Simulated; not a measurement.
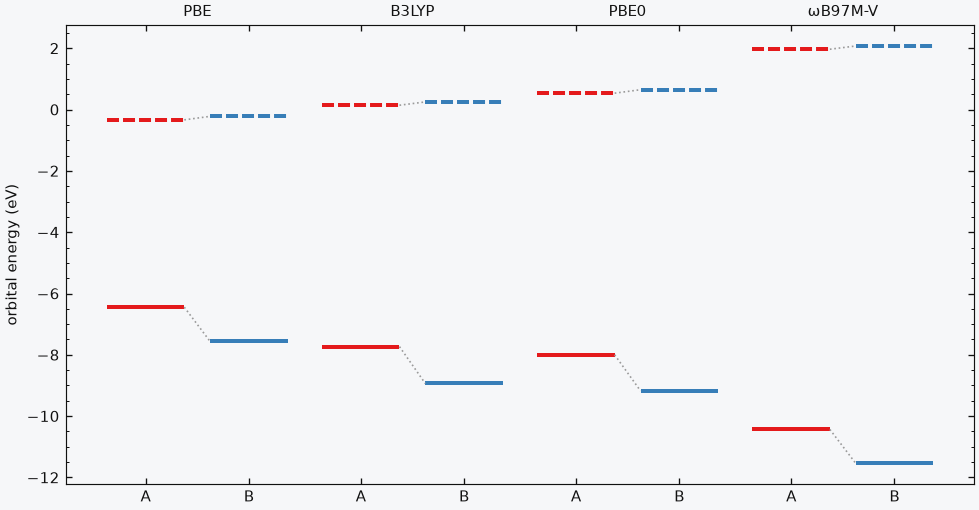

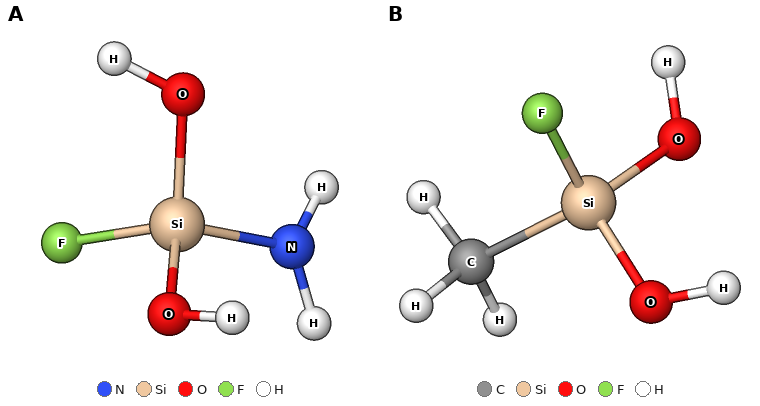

One change: A, SiNH₄O₂F (SMILES N[Si](O)(O)F), becomes B, CH₅FO₂Si (SMILES C[Si](O)(O)F). NH₂ on Si is replaced by CH₃. HOMO (solid) and LUMO (dashed) computed in def2-TZVPP at PBE0-D4/def2-TZVP geometries, both minima by their frequencies, gas phase. Empty levels above zero depend strongly on the basis.

**What does the change do to HOMO and LUMO?**

PBE: the HOMO falls by 1.12 eV, the LUMO rises by 0.11 eV, and the separation goes from 6.11 to 7.34 eV. B3LYP: the HOMO falls by 1.20 eV, the LUMO rises by 0.11 eV, and the separation goes from 7.88 to 9.18 eV. PBE0: the HOMO falls by 1.18 eV, the LUMO rises by 0.11 eV, and the separation goes from 8.54 to 9.82 eV. ωB97M-V: the HOMO falls by 1.10 eV, the LUMO rises by 0.11 eV, and the separation goes from 12.40 to 13.61 eV.

**Do the functionals agree on the effect?**

They agree on the direction for both levels; the HOMO shift lies between −1.20 and −1.10 eV and the LUMO shift between 0.11 and 0.11 eV, while the separations themselves differ by up to 6.3 eV between functionals.
